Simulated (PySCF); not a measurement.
**B₂BrH₇N₂: NMR shifts at several levels of theory**

Aim: compute the NMR shifts of B₂BrH₇N₂ (`Br[BH-]1[NH2+][BH2-][NH2+]1`) at several levels, and see how far they spread and what each costs.

Programs: PySCF 2.14.0, with density-fitted response routines of our own. Each step states its level of theory. These are calculated values for one molecule in the gas phase, unless marked as measured. Atoms are numbered from 0 throughout.

### 1 The starting structure

12 atoms, charge 0, multiplicity 1; geometry from: PBE0-D3(BJ)/def2-SVP.

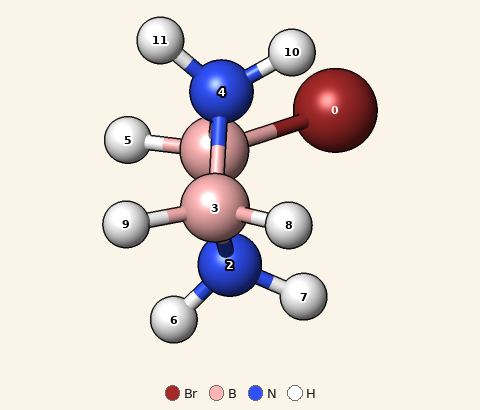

As it starts; bromine red, boron pink, nitrogen blue, hydrogen white, atoms numbered.

### 2 Nuclear shieldings: PBE0/6-31G*

What the job is given:

```
{"job": {"kind": "nmr", "xc": "PBE0", "basis": "6-31G*", "pop": true}, "charge": 0, "multiplicity": 1}
Br     2.383390    -0.188759    -1.388900
B      0.953697    -0.237524     0.012111
N     -0.048372     0.974242    -0.113879
B     -1.222024    -0.116099    -0.170307
N     -0.158788    -1.307095    -0.315446
H      1.400118    -0.357200     1.130126
H     -0.054059     1.611868     0.677634
H      0.066674     1.518300    -0.967168
H     -1.930848     0.005500    -1.149970
H     -1.804453    -0.182503     0.894380
H     -0.087779    -1.701248    -1.251455
H     -0.231401    -2.069565     0.352682
```

Method: GIAO PBE0/6-31G* NMR shielding, non-relativistic, gas phase.

On the command line:

```bash
> OMP_NUM_THREADS=1 python probes_run.py task.json out
```

One launch serves the whole session: the jobs run in the order shown.

Standard output:

```text
coarse grid: 45240 points
cycle   1  E = -2736.8624889779  dE = -6.213e-01  |g| = 3.337e-01  |ddm| = 2.926e+00
cycle   2  E = -2736.8787125385  dE = -1.622e-02  |g| = 2.771e-01  |ddm| = 7.483e-01
cycle   3  E = -2736.8968933119  dE = -1.818e-02  |g| = 6.117e-02  |ddm| = 3.025e-01
cycle   4  E = -2736.8976337731  dE = -7.405e-04  |g| = 1.852e-02  |ddm| = 7.650e-02
cycle   5  E = -2736.8977137459  dE = -7.997e-05  |g| = 4.301e-03  |ddm| = 2.359e-02
cycle   6  E = -2736.8977161308  dE = -2.385e-06  |g| = 8.543e-04  |ddm| = 4.181e-03
final grid: 95080 points
cycle   7  E = -2736.8976396523  dE = -1.154e-08  |g| = 9.667e-04  |ddm| = 2.536e-03
cycle   8  E = -2736.8976395201  dE =  1.322e-07  |g| = 1.190e-03  |ddm| = 2.664e-03
cycle   9  E = -2736.8976399088  dE = -3.886e-07  |g| = 8.108e-05  |ddm| = 1.507e-03
cycle  10  E = -2736.8976399103  dE = -1.490e-09  |g| = 1.154e-05  |ddm| = 7.723e-05
cycle  11  E = -2736.8976399103  dE = -2.092e-11  |g| = 2.921e-06  |ddm| = 1.548e-05
converged SCF energy = -2736.8976399103

GIAO shielding tensors (ppm)
atom      isotropic    diamagn.    paramagn.     s11        s22        s33       span
  0 Br    2606.348    3121.406    -515.059   2311.515   2620.394   2887.135    575.620
  1 B      115.973     189.250     -73.277    105.056    118.734    124.128     19.073
  2 N      232.352     319.685     -87.333    200.766    235.851    260.439     59.673
  3 B      126.126     190.725     -64.599    115.063    125.398    137.916     22.853
  4 N      232.201     319.888     -87.687    200.350    235.740    260.514     60.165
  5 H       27.751      29.161      -1.410     24.771     27.258     31.225      6.454
  6 H       30.103      29.664       0.439     24.337     26.171     39.800     15.462
  7 H       30.501      29.797       0.704     25.144     29.013     37.345     12.201
  8 H       28.487      29.599      -1.112     25.115     27.877     32.469      7.354
  9 H       28.578      29.918      -1.340     25.398     28.272     32.064      6.667
 10 H       30.514      29.480       1.034     25.149     29.060     37.334     12.185
 11 H       30.099      29.241       0.858     24.339     26.172     39.784     15.445
```

Wall time 11 s (1 thread of Arm Neoverse V1, shared host); peak memory 0.59 GiB.

Shifts follow as δ = σ(reference) − σ, with reference shieldings (ppm) from runs at the same level and on the same kind of geometry: 1H TMS 31.96, 15N NH3 259.4, 11B BF3·OEt2 112.3, 79Br HBr 2580. The references are single molecules in the gas phase, so shifts against H2O, NH3, PH3, H3PO4 or CFCl3 are not on the usual liquid scales and can be off by tens of ppm. Atoms listed in one row are averaged.

| atoms | environment | σ (ppm) | δ (ppm) |
| --- | --- | --- | --- |
| H5 | hydrogen on a boron bonded to Br, 2 N, in a 4-membered ring | 27.75 | 4.21 |
| H8 | hydrogen on a boron bonded to 2 N, in a 4-membered ring | 28.49 | 3.48 |
| H9 | hydrogen on a boron bonded to 2 N, in a 4-membered ring | 28.58 | 3.39 |
| H6, H11 | hydrogen on a donor nitrogen of a Lewis adduct | 30.10 | 1.86 |
| H7, H10 | hydrogen on a donor nitrogen of a Lewis adduct | 30.51 | 1.46 |
| Br0 | bromine bonded to B | 2606 | -26 |
| B1 | boron bonded to Br, 2 N, H, in a 4-membered ring | 116.0 | -3.7 |
| B3 | boron bonded to 2 N, 2 H, in a 4-membered ring | 126.1 | -13.9 |
| N2, N4 | donor nitrogen of a Lewis adduct | 232.3 | 27.1 |

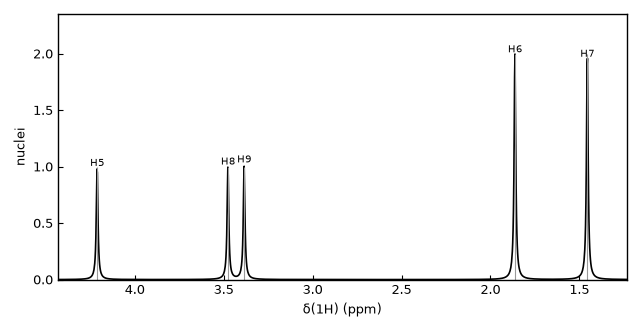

1H lines at the computed shifts, without couplings. Lines are broadened to a width of 0.01 ppm (Lorentzian).

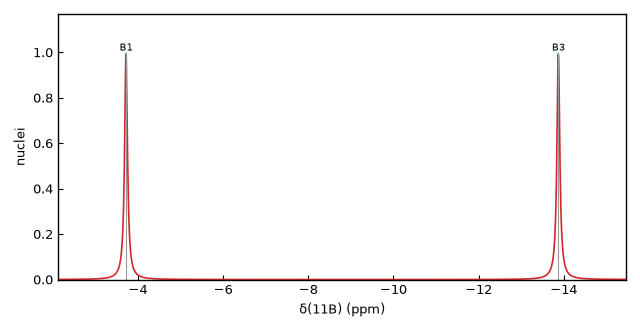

11B lines at the computed shifts, without couplings. Lines are broadened to a width of 0.08 ppm (Lorentzian).

The run also stored atomic charges by several schemes (e):

| atoms | Mulliken | IAO | Hirshfeld | ESP fit |
| --- | --- | --- | --- | --- |
| Br0 | -0.29 | -0.21 | -0.22 | -0.25 |
| B1 | 0.25 | 0.04 | 0.08 | -0.13 |
| N2, N4 | -0.79 | -0.44 | -0.11 | -0.24 |
| B3 | 0.12 | -0.07 | 0.02 | -0.04 |

Mulliken charges:

| atom | value (e) |
| --- | --- |
| Br0 | -0.29 |
| B1 | 0.25 |
| N2 | -0.79 |
| B3 | 0.12 |
| N4 | -0.79 |
| H5 | 0.01 |
| H6 | 0.38 |
| H7 | 0.39 |
| H8 | -0.03 |
| H9 | -0.03 |
| H10 | 0.39 |
| H11 | 0.38 |

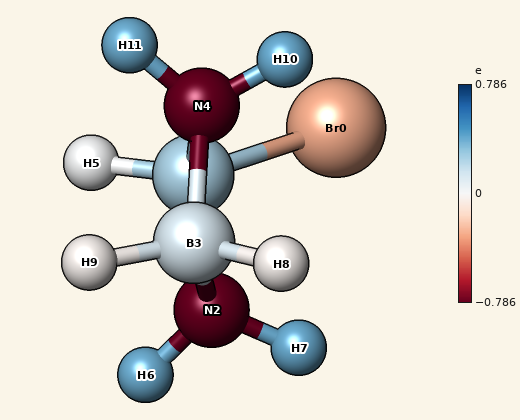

Mulliken charges, as colours on the atoms.

Mayer bond orders: Br0–B1 1.02, B1–N2 0.74, N2–B3 0.71, B3–N4 0.71, N4–B1 0.74.

Ring of atoms B1, N2, B3, N4: NICS(0) -5.0, NICS(1) -0.9, NICS(1)zz 1.5 ppm (means of both faces).

### 3 Shielding tensors: PBE0/def2-SVP

The job, as its differences from that of step 2:

```diff
@@ -1,2 +1,2 @@
-{"job": {"kind": "nmr", "xc": "PBE0", "basis": "6-31G*", "pop": true}, "charge": 0, "multiplicity": 1}
+{"job": {"kind": "nmr", "xc": "PBE0", "basis": "def2-SVP", "pop": true}, "charge": 0, "multiplicity": 1}
 Br     2.383390    -0.188759    -1.388900
```

Level: GIAO PBE0/def2-SVP NMR shielding, non-relativistic, gas phase.

Standard output:

```text
coarse grid: 45240 points
cycle   1  E = -2736.7558283347  dE = -6.670e-01  |g| = 3.122e-01  |ddm| = 3.334e+00
cycle   2  E = -2736.7713378003  dE = -1.551e-02  |g| = 2.549e-01  |ddm| = 7.500e-01
cycle   3  E = -2736.7864271069  dE = -1.509e-02  |g| = 5.864e-02  |ddm| = 3.274e-01
cycle   4  E = -2736.7871289425  dE = -7.018e-04  |g| = 1.873e-02  |ddm| = 8.704e-02
cycle   5  E = -2736.7872081836  dE = -7.924e-05  |g| = 3.884e-03  |ddm| = 2.366e-02
cycle   6  E = -2736.7872103374  dE = -2.154e-06  |g| = 9.879e-04  |ddm| = 4.210e-03
final grid: 95080 points
cycle   7  E = -2736.7871431232  dE =  3.194e-08  |g| = 1.153e-03  |ddm| = 3.735e-03
cycle   8  E = -2736.7871429159  dE =  2.073e-07  |g| = 1.440e-03  |ddm| = 3.273e-03
cycle   9  E = -2736.7871435004  dE = -5.846e-07  |g| = 9.888e-05  |ddm| = 1.891e-03
cycle  10  E = -2736.7871435026  dE = -2.156e-09  |g| = 1.248e-05  |ddm| = 1.008e-04
cycle  11  E = -2736.7871435027  dE = -8.413e-11  |g| = 3.284e-06  |ddm| = 1.799e-05
converged SCF energy = -2736.7871435027

GIAO shielding tensors (ppm)
atom      isotropic    diamagn.    paramagn.     s11        s22        s33       span
  0 Br    2588.070    3123.479    -535.410   2289.937   2592.974   2881.298    591.361
  1 B      114.868     194.785     -79.917    103.079    117.858    123.669     20.591
  2 N      234.810     304.357     -69.546    202.293    238.543    263.595     61.301
  3 B      125.935     195.712     -69.777    113.823    125.505    138.477     24.653
  4 N      234.659     304.849     -70.190    201.866    238.436    263.674     61.808
  5 H       27.393      30.493      -3.100     24.425     26.720     31.034      6.609
  6 H       29.245      29.472      -0.228     23.285     24.972     39.477     16.192
  7 H       29.733      29.577       0.156     24.221     27.861     37.118     12.897
  8 H       28.214      30.176      -1.961     24.919     27.441     32.283      7.364
  9 H       28.234      30.750      -2.515     25.096     27.781     31.826      6.730
 10 H       29.747      29.291       0.457     24.227     27.910     37.106     12.879
 11 H       29.240      29.048       0.192     23.286     24.974     39.460     16.173
```

Wall time 13 s (1 thread of Arm Neoverse V1, shared host); peak memory 0.63 GiB.

In short: δ Br0 23, B1 -4.2, B3 -15.3, N2 35.1, H5 3.95, H8 3.13 ppm (means over like atoms).

### 4 NMR shieldings: PBE0/def2-TZVP

The job, as its differences from that of step 3:

```diff
@@ -1,2 +1,2 @@
-{"job": {"kind": "nmr", "xc": "PBE0", "basis": "def2-SVP", "pop": true}, "charge": 0, "multiplicity": 1}
+{"job": {"kind": "nmr", "xc": "PBE0", "basis": "def2-TZVP", "pop": true}, "charge": 0, "multiplicity": 1}
 Br     2.383390    -0.188759    -1.388900
```

With the program's defaults for keys left out, this is: GIAO PBE0/def2-TZVP NMR shielding, non-relativistic, gas phase.

Standard output:

```text
coarse grid: 45240 points
cycle   1  E = -2737.2379862978  dE = -6.322e-01  |g| = 4.055e-01  |ddm| = 2.443e+00
cycle   2  E = -2737.2513736232  dE = -1.339e-02  |g| = 3.284e-01  |ddm| = 7.076e-01
cycle   3  E = -2737.2725190623  dE = -2.115e-02  |g| = 8.925e-02  |ddm| = 3.478e-01
cycle   4  E = -2737.2742328478  dE = -1.714e-03  |g| = 1.886e-02  |ddm| = 7.962e-02
cycle   5  E = -2737.2743119495  dE = -7.910e-05  |g| = 6.264e-03  |ddm| = 1.753e-02
cycle   6  E = -2737.2743198437  dE = -7.894e-06  |g| = 9.895e-04  |ddm| = 4.676e-03
final grid: 95080 points
cycle   7  E = -2737.2742581174  dE = -9.305e-08  |g| = 1.144e-03  |ddm| = 4.113e-03
cycle   8  E = -2737.2742579031  dE =  2.144e-07  |g| = 1.451e-03  |ddm| = 2.045e-03
cycle   9  E = -2737.2742584526  dE = -5.495e-07  |g| = 8.835e-05  |ddm| = 1.197e-03
cycle  10  E = -2737.2742584543  dE = -1.684e-09  |g| = 1.822e-05  |ddm| = 7.130e-05
cycle  11  E = -2737.2742584543  dE = -7.094e-11  |g| = 4.654e-06  |ddm| = 1.648e-05
converged SCF energy = -2737.2742584543

GIAO shielding tensors (ppm)
atom      isotropic    diamagn.    paramagn.     s11        s22        s33       span
  0 Br    2534.288    3123.990    -589.702   2216.761   2530.001   2856.102    639.341
  1 B      106.914     188.744     -81.830     96.062    109.609    115.072     19.010
  2 N      222.531     310.309     -87.777    188.661    226.606    252.326     63.664
  3 B      118.155     190.169     -72.014    107.357    116.456    130.653     23.296
  4 N      222.368     310.489     -88.121    188.211    226.473    252.420     64.209
  5 H       27.199      29.770      -2.571     24.388     26.712     30.498      6.110
  6 H       29.410      29.155       0.255     23.629     25.465     39.137     15.508
  7 H       29.764      29.195       0.569     24.455     28.321     36.516     12.061
  8 H       28.133      29.406      -1.274     24.802     27.477     32.118      7.315
  9 H       28.173      29.866      -1.694     25.047     27.880     31.591      6.544
 10 H       29.777      28.932       0.845     24.461     28.368     36.501     12.040
 11 H       29.405      28.821       0.584     23.631     25.466     39.119     15.487
```

Wall time 31 s (1 thread of Arm Neoverse V1, shared host); peak memory 0.96 GiB.

In short: δ Br0 71, B1 -4.3, B3 -15.5, N2 43.5, H5 4.28, H8 3.35 ppm (means over like atoms).

### 5 NMR shieldings: PBE0/cc-pVDZ

The job, as its differences from that of step 4:

```diff
@@ -1,2 +1,2 @@
-{"job": {"kind": "nmr", "xc": "PBE0", "basis": "def2-TZVP", "pop": true}, "charge": 0, "multiplicity": 1}
+{"job": {"kind": "nmr", "xc": "PBE0", "basis": "cc-pVDZ", "pop": true}, "charge": 0, "multiplicity": 1}
 Br     2.383390    -0.188759    -1.388900
```

With the program's defaults for keys left out, this is: GIAO PBE0/cc-pVDZ NMR shielding, non-relativistic, gas phase.

Standard output:

```text
coarse grid: 45240 points
cycle   1  E = -2737.1614361645  dE = -5.776e-01  |g| = 3.215e-01  |ddm| = 6.058e+00
cycle   2  E = -2737.1761436355  dE = -1.471e-02  |g| = 2.761e-01  |ddm| = 1.465e+00
cycle   3  E = -2737.1938741334  dE = -1.773e-02  |g| = 5.355e-02  |ddm| = 5.761e-01
cycle   4  E = -2737.1944962276  dE = -6.221e-04  |g| = 2.017e-02  |ddm| = 1.174e-01
cycle   5  E = -2737.1945910241  dE = -9.480e-05  |g| = 2.653e-03  |ddm| = 3.942e-02
cycle   6  E = -2737.1945926565  dE = -1.632e-06  |g| = 1.317e-03  |ddm| = 7.677e-03
final grid: 95080 points
cycle   7  E = -2737.1945123174  dE =  1.223e-07  |g| = 1.544e-03  |ddm| = 6.324e-03
cycle   8  E = -2737.1945119368  dE =  3.806e-07  |g| = 1.919e-03  |ddm| = 6.492e-03
cycle   9  E = -2737.1945130284  dE = -1.092e-06  |g| = 1.314e-04  |ddm| = 3.636e-03
cycle  10  E = -2737.1945130324  dE = -4.006e-09  |g| = 1.644e-05  |ddm| = 2.299e-04
cycle  11  E = -2737.1945130325  dE = -5.957e-11  |g| = 2.692e-06  |ddm| = 3.338e-05
converged SCF energy = -2737.1945130325

GIAO shielding tensors (ppm)
atom      isotropic    diamagn.    paramagn.     s11        s22        s33       span
  0 Br    2586.046    3122.117    -536.070   2282.208   2592.049   2883.882    601.673
  1 B      116.006     194.510     -78.504    104.087    119.574    124.357     20.270
  2 N      234.293     299.847     -65.554    202.294    238.131    262.454     60.160
  3 B      126.401     196.862     -70.461    113.490    126.261    139.452     25.962
  4 N      234.139     300.180     -66.041    201.857    238.012    262.547     60.691
  5 H       27.129      30.330      -3.201     24.179     26.535     30.673      6.494
  6 H       29.213      29.071       0.142     23.497     25.256     38.886     15.389
  7 H       29.677      29.168       0.509     24.453     28.090     36.488     12.036
  8 H       28.002      30.205      -2.203     24.611     27.338     32.056      7.446
  9 H       27.997      30.806      -2.809     24.825     27.643     31.523      6.698
 10 H       29.691      28.819       0.871     24.459     28.136     36.477     12.018
 11 H       29.208      28.599       0.609     23.498     25.259     38.867     15.369
```

Run time: 13 s. Hardware: 1 thread of Arm Neoverse V1, shared host; peak memory 0.69 GiB.

Key values: δ Br0 40, B1 -2.2, B3 -12.6, N2 38.9, H5 4.16, H9 3.29 ppm (means over like atoms).

[end of part 1 of 2]
